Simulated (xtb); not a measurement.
**C₂H₇FOSi (charge −1): energy and gradient calculation (part 2 of 2)**

Continued. System: C₂H₇FOSi, charge −1, multiplicity 2. Method: GFN1-xTB (xtb 6.7.1). The run did not end well. The geometry was optimised with GFN2-xTB.

Geometry of the input (Å):
```
F  0.0722  1.8459  -0.4989
C  -0.0561  1.4901  0.8354
O  -0.8173  0.3834  0.9897
C  -0.1898  -0.8422  0.5895
Si 0.1383  -0.9651  -1.2983
H  -0.5605  2.3267  1.3312
H  0.9784  1.3685  1.2017
H  -0.8910  -1.6128  0.9105
H  0.7318  -0.9716  1.1724
H  -1.0161  -0.4203  -2.0006
H  0.3114  -2.3956  -1.5664
H  1.3756  -0.2620  -1.6322
```

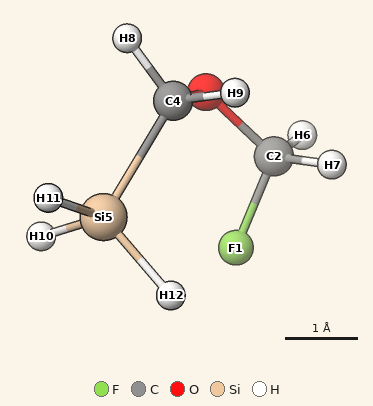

*The structure (ball-and-stick view, seen at a tilt; atoms are numbered from 1 in the order of the input).*

## Log, continued
```
 127   -207.9954378 -0.104059E+00  0.123E+02    4.40       1.0  T
 128   -208.1679942 -0.172556E+00  0.126E+02    5.24       1.0  T
 129   -209.0800347 -0.912041E+00  0.967E+01    3.82       1.0  T
 130   -198.4847156  0.105953E+02  0.595E+01    2.37       1.0  T
 131   -194.7167978  0.376792E+01  0.498E+01    1.18       1.0  T
 132   -202.9367193 -0.821992E+01  0.666E+01    2.20       1.0  T
 133   -208.5694217 -0.563270E+01  0.425E+01    2.74       1.0  T
 134   -220.9015694 -0.123321E+02  0.579E+01    0.21       1.0  T
 135   -206.3804755  0.145211E+02  0.204E+02    1.44       1.0  T
 136   -207.3863516 -0.100588E+01  0.137E+02    4.23       1.0  T
 137   -207.7087229 -0.322371E+00  0.157E+02    4.24       1.0  T
 138   -207.7432399 -0.345170E-01  0.150E+02    3.70       1.0  T
 139   -207.8854931 -0.142253E+00  0.162E+02    3.44       1.0  T
 140   -207.8691701  0.163230E-01  0.147E+02    2.66       1.0  T
 141   -208.0681300 -0.198960E+00  0.151E+02    2.73       1.0  T
 142   -211.4795404 -0.341141E+01  0.105E+02    0.72       1.0  T
 143   -208.4430356  0.303650E+01  0.140E+02    4.16       1.0  T
 144   -210.5818594 -0.213882E+01  0.651E+01    2.16       1.0  T
 145   -211.2329281 -0.651069E+00  0.551E+01    1.85       1.0  T
 146   -222.4500940 -0.112172E+02  0.412E+01    2.65       1.0  T
 147   -213.6495804  0.880051E+01  0.575E+01    1.37       1.0  T
 148   -223.9324188 -0.102828E+02  0.776E+01    1.14       1.0  T
 149   -212.3681325  0.115643E+02  0.112E+02    4.42       1.0  T
 150   -213.1357617 -0.767629E+00  0.106E+02    2.64       1.0  T
 151   -213.5230362 -0.387275E+00  0.841E+01    1.50       1.0  T
 152    -20.0567533  0.193466E+03  0.204E+01    4.04       1.0  T
 153   -190.3508024 -0.170294E+03  0.473E+01    0.30       1.0  T
 154   -195.5924322 -0.524163E+01  0.495E+01    1.30       1.0  T
 155   -206.9983676 -0.114059E+02  0.846E+01    3.11       1.0  T
 156    -17.1358910  0.189862E+03  0.968E+00    0.39       1.0  T
 157   -204.1855491 -0.187050E+03  0.234E+02   10.67       1.0  T
 158    -12.3612957  0.191824E+03  0.115E+01    0.60       1.0  T
 159   -207.3481633 -0.194987E+03  0.197E+03  799.66       1.0  T
 160   -201.1483314  0.619983E+01  0.343E+02   40.58       1.0  T
 161   -212.6410750 -0.114927E+02  0.433E+02    1.72       1.0  T
 162   -209.4522081  0.318887E+01  0.927E+02  120.84       1.0  T
 163   -209.3104171  0.141791E+00  0.846E+02  100.89       1.0  T
 164   -210.0917209 -0.781304E+00  0.451E+02   28.38       1.0  T
 165   -217.3975361 -0.730582E+01  0.109E+02    2.88       1.0  T
 166   -209.6234797  0.777406E+01  0.239E+02    4.26       1.0  T
 167   -207.9043187  0.171916E+01  0.154E+02    2.65       1.0  T
 168   -207.6903758  0.213943E+00  0.118E+02    2.42       1.0  T
 169   -210.1272194 -0.243684E+01  0.848E+01    0.79       1.0  T
 170   -107.6321086  0.102495E+03  0.363E+01    2.49       1.0  T
 171   -207.0863554 -0.994542E+02  0.809E+01    3.23       1.0  T
 172   -201.6759277  0.541043E+01  0.572E+01    1.72       1.0  T
 173   -207.2255221 -0.554959E+01  0.745E+01    2.80       1.0  T
 174   -197.5333007  0.969222E+01  0.511E+01    1.35       1.0  T
 175   -207.7459703 -0.102127E+02  0.782E+01    2.92       1.0  T
 176   -198.0782861  0.966768E+01  0.512E+01    1.37       1.0  T
 177   -208.4495030 -0.103712E+02  0.717E+01    2.44       1.0  T
 178    -10.4436275  0.198006E+03  0.130E+01    1.62       1.0  T
 179   -206.8173881 -0.196374E+03  0.108E+03  245.98       1.0  T
 180   -195.9161551  0.109012E+02  0.143E+02    7.10       1.0  T
 181   -203.9869517 -0.807080E+01  0.143E+02    5.08       1.0  T
 182   -177.6100713  0.263769E+02  0.339E+01    1.30       1.0  T
 183   -225.1354677 -0.475254E+02  0.716E+01    2.21       1.0  T
 184   -213.2648738  0.118706E+02  0.452E+01    1.83       1.0  T
 185    -18.6906856  0.194574E+03  0.111E+01    0.85       1.0  T
 186   -205.6888841 -0.186998E+03  0.367E+02   32.49       1.0  T
 187   -186.7038838  0.189850E+02  0.442E+01    0.11       1.0  T
 188   -200.3232315 -0.136193E+02  0.520E+01    1.85       1.0  T
 189   -204.0959729 -0.377274E+01  0.588E+01    2.09       1.0  T
 190    -63.3853232  0.140711E+03  0.208E+01    0.30       1.0  T
 191   -224.7776338 -0.161392E+03  0.704E+01    1.60       1.0  T
 192   -221.8514638  0.292617E+01  0.337E+01    3.27       1.0  T
 193   -208.6551273  0.131963E+02  0.858E+01    2.56       1.0  T
 194    -18.4608530  0.190194E+03  0.109E+01    1.84       1.0  T
 195   -223.7771442 -0.205316E+03  0.127E+02    4.01       1.0  T
 196   -222.8570791  0.920065E+00  0.682E+01    1.47       1.0  T
 197   -212.4971838  0.103599E+02  0.775E+01    1.48       1.0  T
 198   -188.6771207  0.238201E+02  0.443E+01    1.26       1.0  T
 199   -196.8251034 -0.814798E+01  0.495E+01    0.90       1.0  T
 200   -168.8946779  0.279304E+02  0.408E+01    0.67       1.0  T
 201   -194.4638367 -0.255692E+02  0.482E+01    1.02       1.0  T
 202   -189.8211267  0.464271E+01  0.453E+01    1.08       1.0  T
 203   -195.8703834 -0.604926E+01  0.499E+01    1.47       1.0  T
 204   -197.6544466 -0.178406E+01  0.521E+01    1.60       1.0  T
 205   -198.3110776 -0.656631E+00  0.529E+01    1.59       1.0  T
 206   -196.9047242  0.140635E+01  0.510E+01    1.38       1.0  T
 207   -196.7290669  0.175657E+00  0.508E+01    1.41       1.0  T
 208   -195.0716307  0.165744E+01  0.490E+01    1.27       1.0  T
 209   -193.9549940  0.111664E+01  0.480E+01    1.24       1.0  T
 210   -194.0250060 -0.700120E-01  0.480E+01    1.24       1.0  T
 211   -196.2965528 -0.227155E+01  0.505E+01    1.24       1.0  T
 212   -196.8677173 -0.571165E+00  0.511E+01    1.19       1.0  T
 213   -198.0364814 -0.116876E+01  0.524E+01    1.18       1.0  T
 214   -199.5733905 -0.153691E+01  0.542E+01    1.29       1.0  T
 215   -200.3665309 -0.793140E+00  0.550E+01    1.35       1.0  T
 216   -200.3533282  0.132027E-01  0.550E+01    1.34       1.0  T
 217   -202.5099118 -0.215658E+01  0.578E+01    1.69       1.0  T
 218   -201.7144838  0.795428E+00  0.553E+01    1.43       1.0  T
 219   -200.1164989  0.159798E+01  0.530E+01    1.16       1.0  T
 220   -199.9702065  0.146292E+00  0.528E+01    1.17       1.0  T
 221   -199.7408967  0.229310E+00  0.527E+01    1.14       1.0  T
 222   -202.8357378 -0.309484E+01  0.579E+01    1.72       1.0  T
 223   -204.8178497 -0.198211E+01  0.621E+01    2.07       1.0  T
 224   -205.1563422 -0.338493E+00  0.631E+01    2.15       1.0  T
 225   -205.2259389 -0.695967E-01  0.634E+01    2.16       1.0  T
 226   -205.1711645  0.547744E-01  0.632E+01    2.15       1.0  T
 227   -204.9916058  0.179559E+00  0.624E+01    2.12       1.0  T
 228   -204.7157124  0.275893E+00  0.614E+01    2.07       1.0  T
 229   -204.4326543  0.283058E+00  0.605E+01    2.01       1.0  T
 230   -204.1751093  0.257545E+00  0.597E+01    1.95       1.0  T
 231   -203.9479070  0.227202E+00  0.590E+01    1.89       1.0  T
 232   -203.7114906  0.236416E+00  0.583E+01    1.83       1.0  T
 233   -203.4268321  0.284659E+00  0.576E+01    1.75       1.0  T
 234   -203.1000094  0.326823E+00  0.568E+01    1.64       1.0  T
 235   -202.8015996  0.298410E+00  0.563E+01    1.55       1.0  T
 236   -202.6124334  0.189166E+00  0.560E+01    1.50       1.0  T
 237   -202.5977157  0.147177E-01  0.560E+01    1.49       1.0  T
 238   -202.8458188 -0.248103E+00  0.562E+01    1.55       1.0  T
 239   -203.1250010 -0.279182E+00  0.563E+01    1.60       1.0  T
 240   -202.1725295  0.952471E+00  0.539E+01    1.32       1.0  T
 241   -201.9554771  0.217052E+00  0.539E+01    1.32       1.0  T
 242   -202.5590974 -0.603620E+00  0.549E+01    1.50       1.0  T
 243   -201.7891592  0.769938E+00  0.538E+01    1.32       1.0  T
 244   -201.9173086 -0.128149E+00  0.543E+01    1.39       1.0  T
 245   -202.3321848 -0.414876E+00  0.550E+01    1.51       1.0  T
 246   -202.3771603 -0.449755E-01  0.550E+01    1.51       1.0  T
 247   -202.3473512  0.298091E-01  0.550E+01    1.51       1.0  T
 248   -202.3520053 -0.465405E-02  0.550E+01    1.51       1.0  T
 249   -202.3519201  0.851544E-04  0.550E+01    1.51       1.0  T
 250   -202.2411181  0.110802E+00  0.547E+01    1.47       1.0  T

   *** convergence criteria cannot be satisfied within 250 iterations ***

         #    Occupation            Energy/Eh            Energy/eV
      -------------------------------------------------------------
         1        2.0000          -19.1096698            -520.0006
       ...           ...                  ...                  ...
        11        2.0000           -2.7650771             -75.2416
        12        2.0000           -2.6262660             -71.4643
        13        2.0000           -1.0502899             -28.5798
        14        2.0000           -0.6848630             -18.6361
        15        2.0000           -0.4616777             -12.5629
        16        1.9998           -0.4316187             -11.7449
        17        1.0002           -0.4151892             -11.2979 (HOMO)
        18                         -0.3612563              -9.8303 (LUMO)
        19                         -0.3281031              -8.9281
        20                         -0.2803113              -7.6277
        21                         -0.2032276              -5.5301
        22                         -0.1086867              -2.9575
       ...                                ...                  ...
        39                          6.4682052             176.0088
      -------------------------------------------------------------
                  HL-Gap            0.0539329 Eh            1.4676 eV
             Fermi-level           -0.4058152 Eh          -11.0428 eV

 SCC (total)                   0 d,  0 h,  0 min,  0.162 sec
 SCC setup                      ...        0 min,  0.000 sec (  0.039%)
 Dispersion                     ...        0 min,  0.000 sec (  0.017%)
 classical contributions        ...        0 min,  0.000 sec (  0.008%)
 integral evaluation            ...        0 min,  0.002 sec (  1.133%)
 iterations                     ...        0 min,  0.156 sec ( 96.368%)
 molecular gradient             ...        0 min,  0.004 sec (  2.363%)
 printout                       ...        0 min,  0.000 sec (  0.068%)

########################################################################
[ERROR] Program stopped due to fatal error
-3- Single point calculation terminated
-2- xtb_calculator_singlepoint: Electronic structure method terminated
-1- scf: Self consistent charge iterator did not converge
########################################################################
```

## Standard error
```
ERROR STOP
Error termination. Backtrace:
abnormal termination of xtb
```

## What the run reported

- outcome: not converged
- electrons treated: 33
- basis functions: 40
- peak memory: 0.075 GiB

## Diagnosis

The run did not converge. Its last values aren't those of a finished run.

Run time: the xtb run behind this (12 atoms in its input) lasted 0.2 s of wall time on one thread of Intel Xeon 6975P-C (Granite Rapids). Command: `xtb geo.gen --chrg -1 -u 1 --molden --grad --gfn 1 > xtb.out 2> xtb.err`. The host was shared, so the time is rough.
